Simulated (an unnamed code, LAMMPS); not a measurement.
# Liquid Al2O3 at 2363 K (130 atoms): atom by atom

Calculated values (unnamed code, Kohn-Sham DFT, PBE, PAW (set soft_2), plane waves; cutoff 420 eV, Γ point, fermi-dirac smearing of 0.204 eV; density 2.93 g/cm³) for the geometry as built.

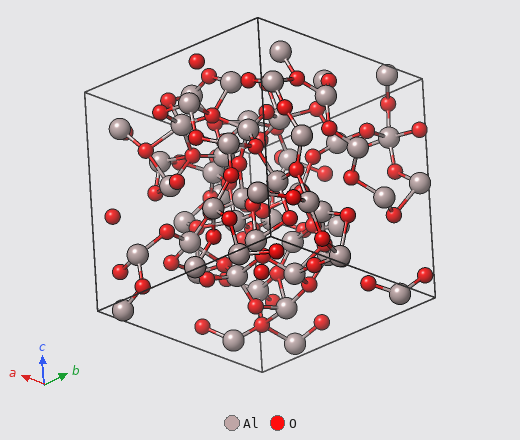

The structure (aluminium light grey, oxygen red). Bonds to atoms that aren't drawn are left out. Some periodic images of atoms are drawn too.

Cell vectors (Å):

```
11.449 0.000 0.000
0.000 11.449 0.000
0.000 0.000 11.449
```

Positions (Å):

```
1 Al 7.780 9.470 11.370
2 Al 1.849 2.874 6.487
3 Al 11.046 1.768 9.041
4 Al 7.561 8.565 4.953
5 Al 0.372 9.410 8.961
6 Al 5.001 6.997 1.372
7 Al 8.047 10.939 2.924
8 Al 9.296 3.214 6.049
9 Al 2.921 4.455 1.022
10 Al 7.590 6.975 2.403
11 Al 2.634 4.854 4.431
12 Al 10.418 5.523 0.705
13 Al 6.221 10.805 9.036
14 Al 4.990 3.343 5.375
15 Al 2.230 2.061 2.944
16 Al 0.181 5.650 5.677
17 Al 8.209 1.660 8.144
18 Al 8.636 11.297 6.118
19 Al 2.673 7.125 2.962
20 Al 7.366 2.518 3.890
21 Al 4.243 6.942 5.801
22 Al 2.285 0.060 8.613
23 Al 4.684 4.317 10.348
24 Al 5.265 6.863 9.453
25 Al 11.287 6.553 8.677
26 Al 2.642 8.103 8.505
27 Al 9.459 10.379 9.031
28 Al 6.981 5.755 5.177
29 Al 5.840 4.027 2.042
30 Al 7.907 3.683 10.998
31 Al 2.809 11.091 4.580
32 Al 0.625 2.791 0.368
33 Al 5.406 10.361 1.035
34 Al 4.818 1.991 8.419
35 Al 10.784 7.251 3.089
36 Al 4.126 8.855 11.077
37 Al 1.692 10.718 11.425
38 Al 8.117 7.387 7.899
39 Al 10.455 8.444 0.377
40 Al 3.725 1.641 0.065
41 Al 5.242 0.981 3.415
42 Al 9.618 4.474 8.729
43 Al 10.660 8.375 6.123
44 Al 11.395 10.745 2.551
45 Al 4.889 0.007 6.486
46 Al 0.396 11.254 5.950
47 Al 10.203 1.672 2.723
48 Al 8.581 6.890 10.425
49 Al 5.110 9.077 3.873
50 Al 6.439 4.180 8.071
51 Al 10.047 0.369 0.309
52 Al 1.559 3.962 9.346
53 O 10.244 0.237 5.200
54 O 3.228 0.980 3.647
55 O 5.368 2.827 3.165
56 O 10.306 2.685 7.798
57 O 10.361 8.142 4.637
58 O 0.957 6.447 3.440
59 O 1.278 4.382 5.594
60 O 9.120 10.736 7.646
61 O 7.533 10.200 9.785
62 O 6.648 3.924 9.841
63 O 7.448 3.552 1.569
64 O 10.742 6.711 10.970
65 O 5.468 8.720 1.107
66 O 0.435 1.352 3.104
67 O 5.430 8.148 5.126
68 O 7.705 7.007 4.227
69 O 2.573 0.229 10.459
70 O 2.752 3.864 3.086
71 O 3.458 7.666 10.200
72 O 8.184 7.758 0.310
73 O 11.155 8.587 1.991
74 O 9.620 0.817 9.584
75 O 4.057 10.173 5.588
76 O 3.830 0.809 7.779
77 O 0.221 9.535 7.186
78 O 0.376 4.375 1.023
79 O 7.165 8.865 3.036
80 O 5.023 5.201 5.268
81 O 9.539 10.032 0.236
82 O 0.433 9.536 10.674
83 O 8.661 8.293 6.572
84 O 3.330 2.927 5.563
85 O 4.952 5.271 8.978
86 O 8.163 10.383 4.772
87 O 6.474 1.350 8.710
88 O 1.552 0.661 6.299
89 O 2.866 9.785 0.519
90 O 4.649 4.045 0.775
91 O 10.204 4.485 5.587
92 O 3.849 7.582 7.616
93 O 3.076 6.635 4.571
94 O 2.401 9.858 8.599
95 O 6.238 6.139 2.261
96 O 9.098 2.645 3.909
97 O 6.215 10.894 7.306
98 O 8.447 1.456 6.511
99 O 7.548 6.150 6.697
100 O 0.747 7.769 8.837
101 O 5.519 6.406 11.393
102 O 0.540 11.365 1.049
103 O 7.280 10.988 1.208
104 O 9.421 8.779 9.647
105 O 1.963 3.155 7.952
106 O 7.141 1.030 3.381
107 O 5.145 3.240 7.362
108 O 8.389 5.309 11.335
109 O 5.147 10.790 3.099
110 O 3.078 6.160 1.633
111 O 2.543 2.462 0.940
112 O 6.835 7.477 9.158
113 O 0.646 2.683 10.134
114 O 0.403 11.438 8.675
115 O 11.209 6.793 6.827
116 O 4.201 2.223 10.150
117 O 4.524 0.425 0.980
118 O 9.659 11.428 2.557
119 O 9.447 3.551 10.363
120 O 9.289 6.187 8.727
121 O 5.671 1.473 5.473
122 O 9.750 6.216 2.252
123 O 10.190 1.855 1.012
124 O 1.419 10.379 4.288
125 O 5.274 10.193 10.292
126 O 4.033 8.166 2.789
127 O 2.860 4.453 10.494
128 O 0.030 4.830 8.735
129 O 7.213 3.820 5.058
130 O 8.150 3.719 7.790
```

Q: Give the force and the charge of every atom.

Columns: atom, q, fx, fy, fz (forces in eV/Å, q the intrinsic-atomic-orbital charge in e).

```
1 1.31 0.519 2.699 0.769
2 1.41 0.525 -2.820 -8.853
3 1.30 -0.194 -2.343 -0.668
4 1.32 1.710 2.025 0.122
5 1.23 2.178 3.153 -0.501
6 1.30 -2.183 0.893 2.442
7 1.34 -3.857 -0.931 0.951
8 1.31 -2.203 -3.042 -0.128
9 1.31 -0.684 0.518 0.665
10 1.37 4.814 3.775 0.642
11 1.32 -0.502 -0.618 2.115
12 1.35 -1.798 -2.597 0.798
13 1.37 -0.789 2.307 -1.890
14 1.26 2.079 -2.058 1.612
15 1.37 -2.612 2.509 -1.465
16 1.37 -3.952 -2.260 -1.851
17 1.34 -0.482 0.858 2.643
18 1.37 2.452 -0.767 -1.524
19 1.38 -2.310 1.004 0.084
20 1.32 1.450 3.740 0.228
21 1.37 1.994 0.753 1.688
22 1.34 0.367 1.812 0.726
23 1.32 1.150 -1.587 2.314
24 1.32 -1.601 0.477 2.778
25 1.38 -5.593 -4.970 -0.669
26 1.39 -2.717 2.691 4.423
27 1.30 -1.441 -0.303 10.162
28 1.32 -0.523 -3.266 -0.119
29 1.33 2.171 1.180 -1.900
30 1.33 -1.266 1.099 3.736
31 1.35 3.328 -0.079 2.643
32 1.33 -1.237 -0.591 2.233
33 1.29 0.976 6.743 1.850
34 1.35 0.956 -0.365 3.371
35 1.30 2.091 1.763 2.843
36 1.27 -0.277 4.752 1.253
37 1.34 -3.139 -2.438 -0.986
38 1.32 -1.149 -1.187 -1.244
39 1.30 1.523 1.766 -2.895
40 1.36 -0.107 -6.183 2.095
41 1.31 0.691 1.590 0.815
42 1.32 0.265 -4.623 0.582
43 1.35 -0.481 1.676 7.337
44 1.35 1.066 -1.053 2.817
45 1.30 0.116 1.330 -1.474
46 1.29 -10.453 -7.423 -3.257
47 1.36 -1.791 2.402 4.406
48 1.27 0.413 -3.018 -1.959
49 1.31 -0.848 4.752 -5.076
50 1.32 0.138 1.602 0.905
51 1.34 -0.628 -4.308 -1.467
52 1.40 -0.138 1.094 0.630
53 -0.88 2.508 -1.061 1.484
54 -0.91 2.437 -0.268 -0.040
55 -0.86 -0.203 0.137 2.312
56 -0.87 -0.175 0.698 -0.796
57 -0.94 -0.156 -1.929 -8.054
58 -0.85 -0.692 0.242 0.641
59 -0.89 2.399 0.011 -0.563
60 -0.96 -2.440 2.331 -9.362
61 -0.92 4.379 -0.039 1.105
62 -0.88 -1.594 -0.991 0.764
63 -0.88 -0.467 -0.569 -1.331
64 -0.87 -0.532 2.205 -0.048
65 -0.87 -0.204 -1.904 -3.139
66 -0.86 2.342 1.334 -0.117
67 -0.91 2.312 -3.725 4.397
68 -0.92 0.997 -3.400 -0.464
69 -0.91 0.929 4.578 -2.989
70 -0.87 -0.829 -1.409 -2.556
71 -0.88 -0.102 -2.397 -4.101
72 -0.87 -0.446 3.155 4.037
73 -0.87 -0.030 1.679 0.033
74 -0.80 -0.792 -0.796 2.459
75 -0.86 -1.500 1.892 -1.726
76 -0.89 -1.799 -2.311 -0.545
77 -0.84 -1.873 -0.277 -3.827
78 -0.87 -0.028 0.210 -0.516
79 -0.83 0.030 0.340 0.109
80 -0.86 0.302 1.484 0.558
81 -0.87 0.010 1.613 0.631
82 -0.87 -0.599 -0.075 1.347
83 -0.87 1.032 1.867 -1.271
84 -0.91 -1.349 1.399 -1.235
85 -0.92 -0.006 0.439 -3.290
86 -0.87 -2.196 -2.468 -1.289
87 -0.86 1.610 -0.313 1.294
88 -0.92 9.306 8.225 2.416
89 -0.93 4.263 -4.347 1.864
90 -0.90 -0.354 -0.383 -0.514
91 -0.93 2.053 3.345 -0.009
92 -0.88 3.576 -3.362 -5.186
93 -0.91 -0.650 -1.742 2.000
94 -0.93 -0.159 -3.867 -0.378
95 -0.91 -3.716 -4.261 0.928
96 -0.86 2.680 -0.963 -0.652
97 -0.93 1.068 -2.615 0.179
98 -0.92 -0.759 3.482 -1.726
99 -0.90 -1.980 -0.843 2.586
100 -0.95 7.210 2.614 0.984
101 -0.91 -0.579 -0.656 -5.676
102 -0.90 -1.885 0.907 -0.235
103 -0.84 -0.626 -2.746 -1.244
104 -0.84 1.777 -3.687 -1.241
105 -0.99 1.139 0.707 7.528
106 -0.93 -0.930 -4.920 -2.016
107 -0.90 1.109 2.205 -1.503
108 -0.88 1.604 3.742 0.632
109 -0.88 -0.130 -4.653 0.421
110 -0.89 1.300 -1.209 -1.584
111 -0.85 -4.556 1.627 2.482
112 -0.87 2.358 -0.068 -0.328
113 -0.92 -0.089 -1.241 0.212
114 -0.83 0.078 2.614 0.671
115 -0.91 0.294 0.858 0.533
116 -0.91 3.203 4.556 -6.551
117 -0.90 0.295 2.019 0.455
118 -0.89 2.300 -1.096 -0.815
119 -0.91 2.650 -1.383 -3.093
120 -0.85 0.259 2.081 0.739
121 -0.85 -2.304 -0.615 -1.445
122 -0.88 -1.790 -0.371 -1.253
123 -0.89 1.615 3.519 -1.423
124 -0.89 -5.742 -1.900 -1.676
125 -0.87 -3.417 -2.192 2.738
126 -0.89 -0.289 -0.070 0.748
127 -0.87 -1.752 0.684 0.668
128 -0.88 1.119 0.880 0.918
129 -0.85 -1.185 1.872 0.553
130 -0.83 0.345 -0.562 -0.370
```

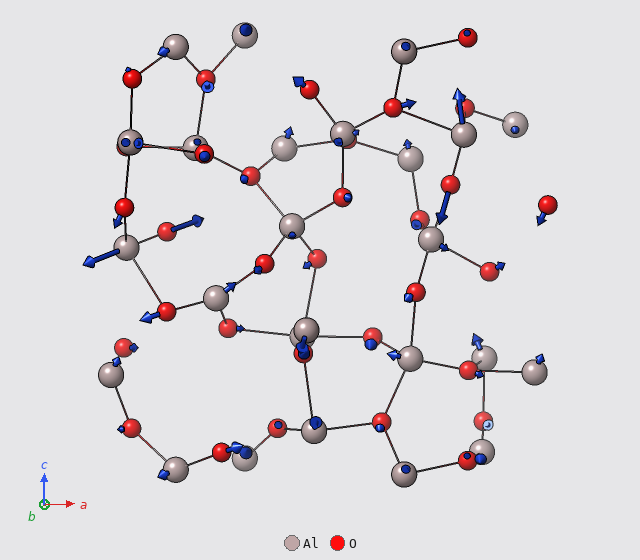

The forces as arrows, the longest 13.2 eV/Å. Drawn is a slice 4 Å thick, seen along the normal of the ac plane. Bonds to atoms that aren't drawn are left out.

The force components of 2.6 eV/Å r.m.s. hold both thermal displacement and the mismatch between the potential that made the cell and DFT. The network of bonds at the start is that of the classical potential that made the cell, and needn't be the one that DFT or experiment would give. Only the Γ point is sampled, in a cell whose shortest periodic width is 11 Å.

The r.m.s. force component is 2.56 eV/Å; the longest force, 13.2 eV/Å, acts on Al46.

Run time: 31 s on 4 threads of Arm Neoverse V2, shared host (unnamed code, SCF and DOS, PBE, Al2O3, 130 atoms, k-mesh 1×1×1, cutoff 420 eV).

[Logs are printed without paths, hosts, clocks, repeated set-up lines and the standing remarks that a program may print on its own settings, such as how far it seeks lower states.]

[Hosts, paths, dates, database ids (printed as entryN), source tags and the programs' standing remarks are cut or masked in the printed files.]
